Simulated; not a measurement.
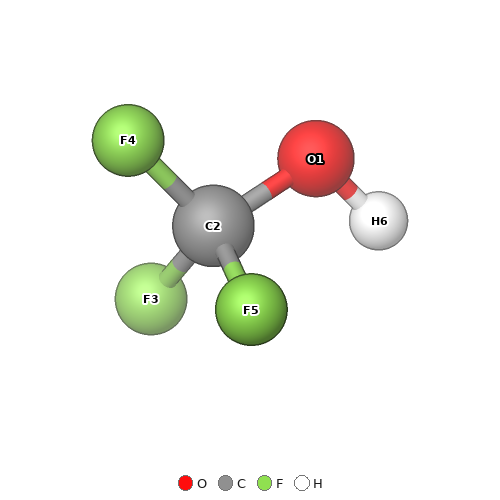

The system is CHF3O, SMILES OC(F)(F)F; the picture shows the reference structure. The first coordinate is: bond length O1–C2; the second: bond length C2–F4. Nothing is relaxed (all other coordinates rigid). The grid has 11 × 11 points. Points are written as (first, second). Energies: eV, counted from the lowest grid point. Level of theory: RKS wB97X-V/def2-SVP.

Its coordinates:

```xyz
6

O    -0.2728    0.2279    1.0329
C     0.1261   -0.2151   -0.1707
F    -0.8908   -0.2917   -1.0421
F     0.6510   -1.4200   -0.0261
F     1.0450    0.5896   -0.7250
H    -0.6585    1.1093    0.9309
```

Range: bond length O1–C2 from 1.128 to 1.746 Å; bond length C2–F4 from 1.137 to 1.851 Å.

Predict the map.

Answer. The lowest grid point is at (1.314 Å, 1.351 Å). No other kind of well shows on this grid. The highest grid point, (1.746 Å, 1.851 Å), lies 4.68 eV above the lowest. Round the minimum the two coordinates are weakly coupled (coupling 0.11 in units of the two stiffnesses).

```tsv
bond length C2–F4 ↓, bond length O1–C2 →	1.128	1.190	1.252	1.314	1.375	1.437	1.499	1.561	1.623	1.684	1.746
1.851	3.87	3.05	2.65	2.55	2.63	2.85	3.15	3.51	3.89	4.28	4.68
1.780	3.46	2.63	2.23	2.11	2.19	2.40	2.70	3.06	3.44	3.83	4.23
1.708	3.05	2.21	1.79	1.66	1.74	1.95	2.24	2.59	2.97	3.36	3.76
1.637	2.66	1.80	1.37	1.23	1.30	1.50	1.79	2.14	2.51	2.90	3.30
1.565	2.29	1.41	0.96	0.82	0.87	1.06	1.35	1.69	2.06	2.45	2.85
1.494	1.98	1.08	0.61	0.45	0.49	0.68	0.95	1.29	1.66	2.04	2.44
1.423	1.76	0.83	0.34	0.16	0.19	0.36	0.63	0.96	1.32	1.70	2.09
1.351	1.67	0.72	0.20	0.00	0.01	0.16	0.42	0.73	1.09	1.46	1.85
1.280	1.80	0.81	0.27	0.04	0.02	0.16	0.40	0.70	1.05	1.41	1.79
1.208	2.27	1.23	0.65	0.39	0.35	0.46	0.68	0.97	1.30	1.65	2.02
1.137	3.22	2.13	1.50	1.20	1.13	1.22	1.41	1.68	1.99	2.33	2.69
```

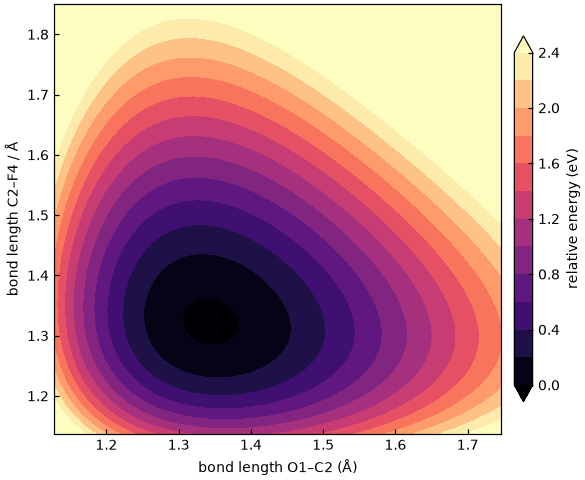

The picture shows filled contours, one colour for all values above the top of the scale. Between grid points the surface is interpolated.

Each point was launched as `dft run input.yaml --threads 1 --pin off --max-ram 2560MiB --backend cpu --events-out ev --progress --plain --runs-dir out`. Time for the 121 points that were run: 17 min on 1 thread of Arm Neoverse V1 (shared host).
